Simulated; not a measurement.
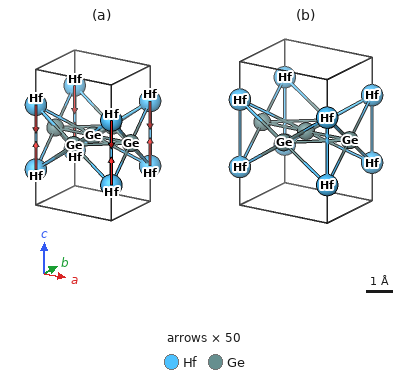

The structure of solid Hf2Ge3 (a generated structure, set up in P6/mmm) (coarse preliminary run) before (left) and after (right) a relaxation, at one scale. The red arrows give the displacements (the part carried along by the change of the cell is left out), 50 times their true length.

The picture is a ball-and-stick view of the cell of the calculation, seen slightly off an axis.

Level of theory: DFT PBE, scalar-relativistic, plane waves, PAW.

Input
```yaml
crystal:
  lattice:
    - [4.54954534, 0.0, 0.0]
    - [-2.27477267, 3.94002184, 0.0]
    - [0.0, 0.0, 5.39888357]
  atoms:
    - { symbol: Hf, position: [0.0, 0.0, 0.73887078] }
    - { symbol: Hf, position: [0.0, 0.0, 0.26112922] }
    - { symbol: Ge, position: [0.5, 0.0, 0.5] }
    - { symbol: Ge, position: [0.0, 0.5, 0.5] }
    - { symbol: Ge, position: [0.5, 0.5, 0.5] }
basis:
  ecutwfc: 420
kpoints:
  mp_grid: { grid: [6, 6, 4] }
hamiltonian:
  xc: pbe
scf:
  occupations: { method: gaussian, width: 0.1 }
  lower_state_search: "off"
output:
  forces: true
  stress: true
  eigenvalues: true
relax:
  adjacent_minimum: "off"
  f_tol: 0.04
  max_steps: 70
  cell: { stress_tol: 0.4 }
```

Command:
```bash
dft run input.yaml --threads 1 --pin off --max-ram 2560MiB --backend cpu --events-out ev --progress --plain --runs-dir out
```

Question: Summarise the run.

Answer: The energy falls by 865 meV per atom in 6 accepted moves (8 points after the start). Largest force component: 3.6 eV/Å at the start, 0.019 eV/Å at the end. Pressure: 44.85 GPa at the start and −0.16 GPa at the end. At 2 points the geometry stayed and the basis and grid were re-selected for the new cell (energy shift of 17.4 meV per atom at most each time). The largest moves relative to the cell, 0.023 Å, are those of Hf1 and Hf2. Hf2 goes along +c. Ge stays in place. The volume changes by +41.7 %, with a = b 4.550 → 5.266 Å (+15.7 %), c 5.399 → 5.711 Å (+5.8 %). Some distances before and after: Ge3–Ge4 2.275 → 2.633 Å, Hf1–Ge3 2.615 → 2.955 Å, Hf1–Hf2 2.820 → 3.029 Å, Hf1–Hf2 (another image) 2.579 → 2.682 Å. The space group stays P6/mmm (No. 191).

Run time: a run of the PBE cell relaxation behind this (5 atoms in its input) took 1.9 min on one thread of Intel Xeon at 2.7 GHz, with a peak memory of 0.51 GiB. The host was shared with other jobs. The program was a development build.
